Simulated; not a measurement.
## Molecular dynamics of SiH5Br (part 1 of 3)

The run: molecular dynamics of SiH5Br. Method and program: RKS PBE/def2-SVP.

It belongs to a series of runs on one base structure; here: dynamics from the highest image of the converged band. Figures and captions count atoms from 1; the log counts them from 0 in places.

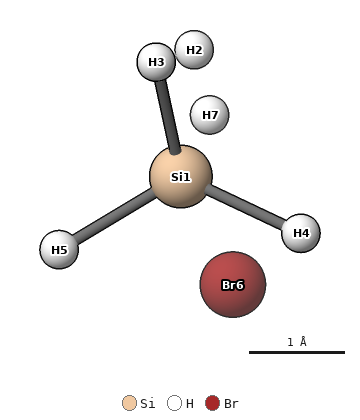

Fig. 1: The starting structure (ball-and-stick view, seen at an oblique angle; atoms are numbered from 1 in the order of the input). Bond lengths as drawn: H–Si 1.49 to 1.52 Å.

### Input file
```yaml
crystal:
  periodic: [false, false, false]
  atoms:
    - { symbol: Si, position_ang: [-0.216577, 0.0, -0.045976] }
    - { symbol: H, position_ang: [0.096111, 0.0, 1.689443] }
    - { symbol: H, position_ang: [1.301792, 0.0, -0.001591] }
    - { symbol: H, position_ang: [-0.578199, 1.300679, -0.687446] }
    - { symbol: H, position_ang: [-0.578199, -1.300679, -0.687446] }
    - { symbol: Br, position_ang: [-2.62063, 0.0, 1.104588] }
    - { symbol: H, position_ang: [-0.816797, 0.0, 1.722427] }
basis:
  gaussian: { orbitals: def2-SVP }
hamiltonian:
  xc: pbe
md:
  timestep: 0.5
  n_steps: 200
  ensemble: nve
  temperature: 100.0
  initial_velocities: maxwell_boltzmann
  seed: 10206
```

Run on 1 thread of Intel Xeon (Sapphire Rapids), 32 GiB of memory available, shared host.

Run as:
```bash
dft run input.yaml --threads 1 --pin off --max-ram 2048MiB --backend cpu --events-out ev --progress --plain --runs-dir out
```

### The program's output
```
Engine: dft, x86_64-unknown-linux-gnu
Functional definition: PBE
  parameter kappa = 0.804
  parameter beta = 0.06672455060314922
  exchange = pbe_x(kappa = kappa, mu = beta*pi^2/3)
  correlation = pbe_c(beta = beta)
831 factors; their error is unknown
mean field evaluation 1: about -77976.9314 eV, gradient 1.3e1 eV
mean field evaluation 2: about -77977.2782 eV, gradient 8.5e0 eV
mean field evaluation 4: about -77977.5218 eV, gradient 3.4e-1 eV
mean field evaluation 8: about -77977.4315 eV, gradient 2.8e-2 eV
mean field -77977.43153410 eV, -2865.6177538767 hartree, gradient 1.9e-5 eV, S^2 0.000000; 0 other end points of the search recorded, 0 dependent functions left out
the calculation of the forces begins
reference -77977.43156427 eV, -2865.6177549855 hartree; 27, 27 occupied and 48, 48 virtual orbitals, 831 factors
md step     0: t =     0.00 fs  T =   100.0 K  F+E_penalty+E_count = -77977.43153410 eV  E_kin = 0.064630 eV  conserved = -77977.36690410 eV  (25 SCF iters)
these checks for a lower state are left out or cut short: starts, cluster_reference, orbital_swaps, neighbouring_geometries, increment
831 factors; their error is unknown
mean field evaluation 16: about -77977.5210 eV, gradient 3.5e-1 eV
mean field -77977.43075968 eV, -2865.6177254172 hartree, gradient 2.5e-5 eV, S^2 0.000000; 0 other end points of the search recorded, 0 dependent functions left out
the calculation of the forces begins
reference -77977.43078985 eV, -2865.6177265261 hartree; 27, 27 occupied and 48, 48 virtual orbitals, 831 factors
md step     1: t =     0.50 fs  T =    98.8 K  F+E_penalty+E_count = -77977.43075968 eV  E_kin = 0.063861 eV  conserved = -77977.36689870 eV  (28 SCF iters)
[... from here on the SCF iterations and repeated set-up lines of each step are left out, up to the last step ...]
md step     2: t =     1.00 fs  T =    95.4 K  F+E_penalty+E_count = -77977.42853001 eV  E_kin = 0.061648 eV  conserved = -77977.36688221 eV  (28 SCF iters)
md step     3: t =     1.50 fs  T =    90.1 K  F+E_penalty+E_count = -77977.42510680 eV  E_kin = 0.058249 eV  conserved = -77977.36685809 eV  (27 SCF iters)
md step     4: t =     2.00 fs  T =    83.6 K  F+E_penalty+E_count = -77977.42088135 eV  E_kin = 0.054052 eV  conserved = -77977.36682903 eV  (28 SCF iters)
md step     5: t =     2.50 fs  T =    76.6 K  F+E_penalty+E_count = -77977.41631518 eV  E_kin = 0.049515 eV  conserved = -77977.36679980 eV  (28 SCF iters)
md step     6: t =     3.00 fs  T =    69.8 K  F+E_penalty+E_count = -77977.41186598 eV  E_kin = 0.045090 eV  conserved = -77977.36677582 eV  (28 SCF iters)
md step     7: t =     3.50 fs  T =    63.7 K  F+E_penalty+E_count = -77977.40791446 eV  E_kin = 0.041154 eV  conserved = -77977.36676032 eV  (28 SCF iters)
md step     8: t =     4.00 fs  T =    58.7 K  F+E_penalty+E_count = -77977.40470958 eV  E_kin = 0.037955 eV  conserved = -77977.36675498 eV  (21 SCF iters)
md step     9: t =     4.50 fs  T =    55.0 K  F+E_penalty+E_count = -77977.40233798 eV  E_kin = 0.035578 eV  conserved = -77977.36675997 eV  (20 SCF iters)
md step    10: t =     5.00 fs  T =    52.5 K  F+E_penalty+E_count = -77977.40072277 eV  E_kin = 0.033949 eV  conserved = -77977.36677358 eV  (21 SCF iters)
md step    11: t =     5.50 fs  T =    50.8 K  F+E_penalty+E_count = -77977.39965222 eV  E_kin = 0.032859 eV  conserved = -77977.36679284 eV  (27 SCF iters)
md step    12: t =     6.00 fs  T =    49.5 K  F+E_penalty+E_count = -77977.39882976 eV  E_kin = 0.032017 eV  conserved = -77977.36681276 eV  (27 SCF iters)
md step    13: t =     6.50 fs  T =    48.1 K  F+E_penalty+E_count = -77977.39794028 eV  E_kin = 0.031111 eV  conserved = -77977.36682922 eV  (27 SCF iters)
md step    14: t =     7.00 fs  T =    46.2 K  F+E_penalty+E_count = -77977.39671548 eV  E_kin = 0.029876 eV  conserved = -77977.36683983 eV  (26 SCF iters)
md step    15: t =     7.50 fs  T =    43.5 K  F+E_penalty+E_count = -77977.39498657 eV  E_kin = 0.028145 eV  conserved = -77977.36684174 eV  (27 SCF iters)
md step    16: t =     8.00 fs  T =    40.1 K  F+E_penalty+E_count = -77977.39272317 eV  E_kin = 0.025889 eV  conserved = -77977.36683398 eV  (27 SCF iters)
md step    17: t =     8.50 fs  T =    35.9 K  F+E_penalty+E_count = -77977.39004711 eV  E_kin = 0.023229 eV  conserved = -77977.36681820 eV  (27 SCF iters)
md step    18: t =     9.00 fs  T =    31.6 K  F+E_penalty+E_count = -77977.38721672 eV  E_kin = 0.020421 eV  conserved = -77977.36679540 eV  (27 SCF iters)
md step    19: t =     9.50 fs  T =    27.6 K  F+E_penalty+E_count = -77977.38459423 eV  E_kin = 0.017825 eV  conserved = -77977.36676967 eV  (24 SCF iters)
md step    20: t =    10.00 fs  T =    24.5 K  F+E_penalty+E_count = -77977.38258763 eV  E_kin = 0.015842 eV  conserved = -77977.36674516 eV  (21 SCF iters)
md step    21: t =    10.50 fs  T =    23.0 K  F+E_penalty+E_count = -77977.38158576 eV  E_kin = 0.014859 eV  conserved = -77977.36672641 eV  (21 SCF iters)
md step    22: t =    11.00 fs  T =    23.5 K  F+E_penalty+E_count = -77977.38189140 eV  E_kin = 0.015175 eV  conserved = -77977.36671592 eV  (20 SCF iters)
md step    23: t =    11.50 fs  T =    26.2 K  F+E_penalty+E_count = -77977.38367111 eV  E_kin = 0.016955 eV  conserved = -77977.36671589 eV  (21 SCF iters)
md step    24: t =    12.00 fs  T =    31.3 K  F+E_penalty+E_count = -77977.38692472 eV  E_kin = 0.020198 eV  conserved = -77977.36672678 eV  (20 SCF iters)
md step    25: t =    12.50 fs  T =    38.3 K  F+E_penalty+E_count = -77977.39148388 eV  E_kin = 0.024738 eV  conserved = -77977.36674603 eV  (21 SCF iters)
md step    26: t =    13.00 fs  T =    46.8 K  F+E_penalty+E_count = -77977.39704409 eV  E_kin = 0.030274 eV  conserved = -77977.36677043 eV  (26 SCF iters)
md step    27: t =    13.50 fs  T =    56.4 K  F+E_penalty+E_count = -77977.40321806 eV  E_kin = 0.036422 eV  conserved = -77977.36679564 eV  (27 SCF iters)
md step    28: t =    14.00 fs  T =    66.2 K  F+E_penalty+E_count = -77977.40960454 eV  E_kin = 0.042788 eV  conserved = -77977.36681649 eV  (27 SCF iters)
md step    29: t =    14.50 fs  T =    75.9 K  F+E_penalty+E_count = -77977.41586214 eV  E_kin = 0.049032 eV  conserved = -77977.36683036 eV  (27 SCF iters)
md step    30: t =    15.00 fs  T =    85.0 K  F+E_penalty+E_count = -77977.42176696 eV  E_kin = 0.054933 eV  conserved = -77977.36683403 eV  (26 SCF iters)
md step    31: t =    15.50 fs  T =    93.5 K  F+E_penalty+E_count = -77977.42725645 eV  E_kin = 0.060430 eV  conserved = -77977.36682651 eV  (27 SCF iters)
md step    32: t =    16.00 fs  T =   101.6 K  F+E_penalty+E_count = -77977.43244443 eV  E_kin = 0.065636 eV  conserved = -77977.36680859 eV  (27 SCF iters)
md step    33: t =    16.50 fs  T =   109.6 K  F+E_penalty+E_count = -77977.43760919 eV  E_kin = 0.070827 eV  conserved = -77977.36678259 eV  (27 SCF iters)
md step    34: t =    17.00 fs  T =   118.2 K  F+E_penalty+E_count = -77977.44315719 eV  E_kin = 0.076405 eV  conserved = -77977.36675261 eV  (27 SCF iters)
md step    35: t =    17.50 fs  T =   128.2 K  F+E_penalty+E_count = -77977.44956562 eV  E_kin = 0.082844 eV  conserved = -77977.36672167 eV  (27 SCF iters)
md step    36: t =    18.00 fs  T =   140.2 K  F+E_penalty+E_count = -77977.45732148 eV  E_kin = 0.090627 eV  conserved = -77977.36669446 eV  (27 SCF iters)
md step    37: t =    18.50 fs  T =   155.0 K  F+E_penalty+E_count = -77977.46685657 eV  E_kin = 0.100183 eV  conserved = -77977.36667393 eV  (27 SCF iters)
md step    38: t =    19.00 fs  T =   173.0 K  F+E_penalty+E_count = -77977.47849897 eV  E_kin = 0.111837 eV  conserved = -77977.36666204 eV  (27 SCF iters)
md step    39: t =    19.50 fs  T =   194.6 K  F+E_penalty+E_count = -77977.49244348 eV  E_kin = 0.125784 eV  conserved = -77977.36665972 eV  (24 SCF iters)
md step    40: t =    20.00 fs  T =   219.8 K  F+E_penalty+E_count = -77977.50874377 eV  E_kin = 0.142078 eV  conserved = -77977.36666621 eV  (27 SCF iters)
md step    41: t =    20.50 fs  T =   248.6 K  F+E_penalty+E_count = -77977.52732556 eV  E_kin = 0.160645 eV  conserved = -77977.36668029 eV  (27 SCF iters)
md step    42: t =    21.00 fs  T =   280.5 K  F+E_penalty+E_count = -77977.54800992 eV  E_kin = 0.181309 eV  conserved = -77977.36670103 eV  (26 SCF iters)
md step    43: t =    21.50 fs  T =   315.3 K  F+E_penalty+E_count = -77977.57053397 eV  E_kin = 0.203806 eV  conserved = -77977.36672770 eV  (26 SCF iters)
md step    44: t =    22.00 fs  T =   352.5 K  F+E_penalty+E_count = -77977.59456078 eV  E_kin = 0.227797 eV  conserved = -77977.36676374 eV  (26 SCF iters)
md step    45: t =    22.50 fs  T =   391.2 K  F+E_penalty+E_count = -77977.61965545 eV  E_kin = 0.252843 eV  conserved = -77977.36681254 eV  (26 SCF iters)
md step    46: t =    23.00 fs  T =   430.7 K  F+E_penalty+E_count = -77977.64523812 eV  E_kin = 0.278359 eV  conserved = -77977.36687941 eV  (27 SCF iters)
md step    47: t =    23.50 fs  T =   469.7 K  F+E_penalty+E_count = -77977.67051458 eV  E_kin = 0.303544 eV  conserved = -77977.36697061 eV  (26 SCF iters)
md step    48: t =    24.00 fs  T =   506.5 K  F+E_penalty+E_count = -77977.69440964 eV  E_kin = 0.327324 eV  conserved = -77977.36708583 eV  (26 SCF iters)
md step    49: t =    24.50 fs  T =   539.0 K  F+E_penalty+E_count = -77977.71557007 eV  E_kin = 0.348352 eV  conserved = -77977.36721853 eV  (27 SCF iters)
md step    50: t =    25.00 fs  T =   565.0 K  F+E_penalty+E_count = -77977.73249310 eV  E_kin = 0.365147 eV  conserved = -77977.36734602 eV  (25 SCF iters)
md step    51: t =    25.50 fs  T =   582.5 K  F+E_penalty+E_count = -77977.74387277 eV  E_kin = 0.376444 eV  conserved = -77977.36742855 eV  (25 SCF iters)
md step    52: t =    26.00 fs  T =   590.7 K  F+E_penalty+E_count = -77977.74918061 eV  E_kin = 0.381765 eV  conserved = -77977.36741604 eV  (25 SCF iters)
md step    53: t =    26.50 fs  T =   591.2 K  F+E_penalty+E_count = -77977.74936721 eV  E_kin = 0.382098 eV  conserved = -77977.36726938 eV  (25 SCF iters)
md step    54: t =    27.00 fs  T =   588.5 K  F+E_penalty+E_count = -77977.74736523 eV  E_kin = 0.380374 eV  conserved = -77977.36699128 eV  (25 SCF iters)
md step    55: t =    27.50 fs  T =   590.0 K  F+E_penalty+E_count = -77977.74794174 eV  E_kin = 0.381288 eV  conserved = -77977.36665340 eV  (25 SCF iters)
md step    56: t =    28.00 fs  T =   603.7 K  F+E_penalty+E_count = -77977.75656098 eV  E_kin = 0.390177 eV  conserved = -77977.36638369 eV  (25 SCF iters)
md step    57: t =    28.50 fs  T =   636.1 K  F+E_penalty+E_count = -77977.77745140 eV  E_kin = 0.411141 eV  conserved = -77977.36631082 eV  (25 SCF iters)
md step    58: t =    29.00 fs  T =   688.9 K  F+E_penalty+E_count = -77977.81171981 eV  E_kin = 0.445232 eV  conserved = -77977.36648768 eV  (23 SCF iters)
md step    59: t =    29.50 fs  T =   757.8 K  F+E_penalty+E_count = -77977.85659790 eV  E_kin = 0.489740 eV  conserved = -77977.36685756 eV  (26 SCF iters)
md step    60: t =    30.00 fs  T =   834.0 K  F+E_penalty+E_count = -77977.90631744 eV  E_kin = 0.539032 eV  conserved = -77977.36728530 eV  (26 SCF iters)
md step    61: t =    30.50 fs  T =   907.5 K  F+E_penalty+E_count = -77977.95413449 eV  E_kin = 0.586501 eV  conserved = -77977.36763347 eV  (26 SCF iters)
md step    62: t =    31.00 fs  T =   969.5 K  F+E_penalty+E_count = -77977.99441919 eV  E_kin = 0.626597 eV  conserved = -77977.36782238 eV  (26 SCF iters)
md step    63: t =    31.50 fs  T =  1015.2 K  F+E_penalty+E_count = -77978.02393234 eV  E_kin = 0.656092 eV  conserved = -77977.36784020 eV  (26 SCF iters)
md step    64: t =    32.00 fs  T =  1043.4 K  F+E_penalty+E_count = -77978.04207051 eV  E_kin = 0.674346 eV  conserved = -77977.36772444 eV  (26 SCF iters)
md step    65: t =    32.50 fs  T =  1056.5 K  F+E_penalty+E_count = -77978.05036141 eV  E_kin = 0.682833 eV  conserved = -77977.36752868 eV  (26 SCF iters)
md step    66: t =    33.00 fs  T =  1058.9 K  F+E_penalty+E_count = -77978.05166689 eV  E_kin = 0.684365 eV  conserved = -77977.36730204 eV  (26 SCF iters)
md step    67: t =    33.50 fs  T =  1055.8 K  F+E_penalty+E_count = -77978.04942226 eV  E_kin = 0.682342 eV  conserved = -77977.36708017 eV  (27 SCF iters)
md step    68: t =    34.00 fs  T =  1052.4 K  F+E_penalty+E_count = -77978.04706055 eV  E_kin = 0.680175 eV  conserved = -77977.36688601 eV  (26 SCF iters)
md step    69: t =    34.50 fs  T =  1053.5 K  F+E_penalty+E_count = -77978.04762944 eV  E_kin = 0.680897 eV  conserved = -77977.36673213 eV  (26 SCF iters)
md step    70: t =    35.00 fs  T =  1062.9 K  F+E_penalty+E_count = -77978.05355550 eV  E_kin = 0.686928 eV  conserved = -77977.36662757 eV  (26 SCF iters)
md step    71: t =    35.50 fs  T =  1082.9 K  F+E_penalty+E_count = -77978.06648552 eV  E_kin = 0.699907 eV  conserved = -77977.36657891 eV  (26 SCF iters)
md step    72: t =    36.00 fs  T =  1114.9 K  F+E_penalty+E_count = -77978.08716776 eV  E_kin = 0.720574 eV  conserved = -77977.36659363 eV  (26 SCF iters)
md step    73: t =    36.50 fs  T =  1158.4 K  F+E_penalty+E_count = -77978.11534312 eV  E_kin = 0.748665 eV  conserved = -77977.36667782 eV  (25 SCF iters)
md step    74: t =    37.00 fs  T =  1211.2 K  F+E_penalty+E_count = -77978.14966047 eV  E_kin = 0.782826 eV  conserved = -77977.36683427 eV  (25 SCF iters)
md step    75: t =    37.50 fs  T =  1269.7 K  F+E_penalty+E_count = -77978.18765401 eV  E_kin = 0.820597 eV  conserved = -77977.36705690 eV  (25 SCF iters)
md step    76: t =    38.00 fs  T =  1328.4 K  F+E_penalty+E_count = -77978.22586338 eV  E_kin = 0.858538 eV  conserved = -77977.36732579 eV  (23 SCF iters)
md step    77: t =    38.50 fs  T =  1381.1 K  F+E_penalty+E_count = -77978.26019274 eV  E_kin = 0.892595 eV  conserved = -77977.36759810 eV  (25 SCF iters)
md step    78: t =    39.00 fs  T =  1421.6 K  F+E_penalty+E_count = -77978.28661050 eV  E_kin = 0.918807 eV  conserved = -77977.36780316 eV  (25 SCF iters)
md step    79: t =    39.50 fs  T =  1445.7 K  F+E_penalty+E_count = -77978.30222111 eV  E_kin = 0.934364 eV  conserved = -77977.36785753 eV  (25 SCF iters)
md step    80: t =    40.00 fs  T =  1452.6 K  F+E_penalty+E_count = -77978.30651694 eV  E_kin = 0.938824 eV  conserved = -77977.36769303 eV  (25 SCF iters)
md step    81: t =    40.50 fs  T =  1446.7 K  F+E_penalty+E_count = -77978.30233223 eV  E_kin = 0.935024 eV  conserved = -77977.36730831 eV  (25 SCF iters)
md step    82: t =    41.00 fs  T =  1437.3 K  F+E_penalty+E_count = -77978.29576059 eV  E_kin = 0.928952 eV  conserved = -77977.36680816 eV  (25 SCF iters)
md step    83: t =    41.50 fs  T =  1436.0 K  F+E_penalty+E_count = -77978.29449668 eV  E_kin = 0.928107 eV  conserved = -77977.36639000 eV  (25 SCF iters)
md step    84: t =    42.00 fs  T =  1452.3 K  F+E_penalty+E_count = -77978.30487792 eV  E_kin = 0.938628 eV  conserved = -77977.36624969 eV  (25 SCF iters)
md step    85: t =    42.50 fs  T =  1489.3 K  F+E_penalty+E_count = -77978.32900439 eV  E_kin = 0.962542 eV  conserved = -77977.36646253 eV  (25 SCF iters)
md step    86: t =    43.00 fs  T =  1542.2 K  F+E_penalty+E_count = -77978.36365903 eV  E_kin = 0.996730 eV  conserved = -77977.36692867 eV  (25 SCF iters)
md step    87: t =    43.50 fs  T =  1600.4 K  F+E_penalty+E_count = -77978.40176869 eV  E_kin = 1.034329 eV  conserved = -77977.36743981 eV  (25 SCF iters)
md step    88: t =    44.00 fs  T =  1652.0 K  F+E_penalty+E_count = -77978.43547297 eV  E_kin = 1.067669 eV  conserved = -77977.36780359 eV  (25 SCF iters)
md step    89: t =    44.50 fs  T =  1688.2 K  F+E_penalty+E_count = -77978.45901575 eV  E_kin = 1.091085 eV  conserved = -77977.36793116 eV  (25 SCF iters)
md step    90: t =    45.00 fs  T =  1705.6 K  F+E_penalty+E_count = -77978.47017616 eV  E_kin = 1.102336 eV  conserved = -77977.36783984 eV  (25 SCF iters)
```

Time and hardware: the PBE/def2-SVP dynamics run behind this (7 atoms in its input) needed 3.7 min of wall time on one thread of Intel Xeon Platinum 8488C (Sapphire Rapids). The machine was shared with other jobs. The program was a development build.
